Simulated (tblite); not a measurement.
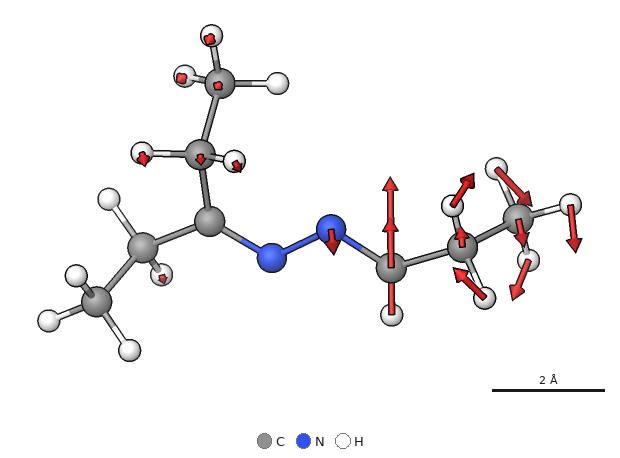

A relaxation of C8H16N2. The starting structure is drawn; red arrows show the displacements, at their true length. The two geometries are superimposed by the best rigid fit.

Style: ball-and-stick. Shown face on.

These are results of GFN2-xTB geometry optimisation, gas phase (tblite), not measurements. 

Q: Which element moves most?

A: Hydrogen: up to 2.52 Å, against 0.93 Å for carbon.

Q: Describe the change and its energy.

A: After 198 geometry steps the energy has fallen by 0.531 eV. The atom that moves furthest after the best rigid fit is an H atom (2.52 Å). Largest moves by element: H 2.52 Å, C 0.93 Å, N 0.50 Å. Near-neighbour distances that change, for instance: N–N 1.394 → 1.298 Å, C–N 1.307 → 1.263 Å, C–C 1.511 → 1.530 Å, C–H 1.106 → 1.090 Å. Among the angles between lasting bonds that change: C–N–N 110.0° → 127.8°, N–N–C 113.7° → 128.8°. Groups turn about C–C by about 130°, N–N by about 80°. The run took 1.5 s on 1 thread of Arm Neoverse V2, with other jobs on the host.
